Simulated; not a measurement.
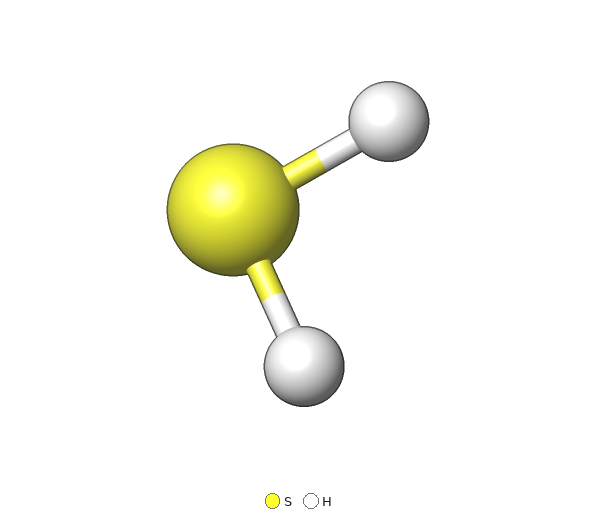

(Drawn from a calculation with the program.)

The picture shows a molecular structure as a ball-and-stick model. Every bond is drawn as one stick, whatever its order.

Description:

Formula H₂S. This geometry has C2v symmetry. Coordination: 1 S bent.

Timing: the PBE0-D4/def2-TZVP relaxation behind this (3 atoms in its input) took 0.55 s (wall time) on 4 threads (processor not recorded). The program was a development build.
